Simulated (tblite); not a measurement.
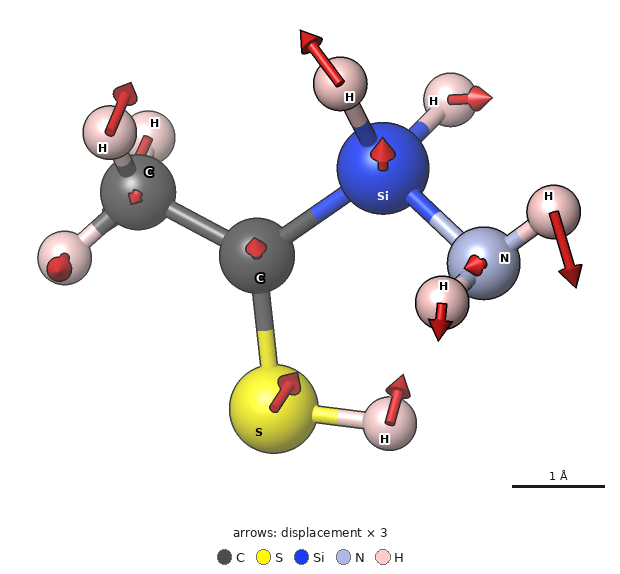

A relaxation of C$_{2}$H$_{8}$NSSi (multiplicity 2). The starting structure is drawn; red arrows show the displacements, magnified 3 times. The two geometries are superimposed by the best rigid fit.

A ball-and-stick model, seen at a tilt.

Theory: GFN2-xTB geometry optimisation, gas phase (tblite). 

> Which element moves most?

Hydrogen: up to 0.41 Å, against 0.22 Å for sulfur.

> Describe the change and its energy.

The largest move after the best rigid fit is that of an H atom, 0.41 Å. Largest moves by element: H 0.41 Å, S 0.22 Å, Si 0.15 Å, N 0.10 Å, C 0.10 Å. Near-neighbour distances that change, for instance: C–Si 1.818 → 1.856 Å, N–Si 1.702 → 1.734 Å, C–C 1.510 → 1.487 Å, H–S 1.352 → 1.333 Å. Bond angles that change, for instance: N–Si–H 104.8° → 117.0°, Si–N–H 108.5° → 117.3°, Si–N–H 109.4° → 117.5°. Among other motions, groups turn about C–C by about 25°. Over 89 geometry steps the energy falls by 23.9 kJ/mol.

Timing: the GFN2-xTB geometry optimisation behind this (13 atoms in its input) took 0.42 s (wall time) on one thread of Arm Neoverse V2, with a peak memory of 0.18 GiB. The host was shared with other jobs.
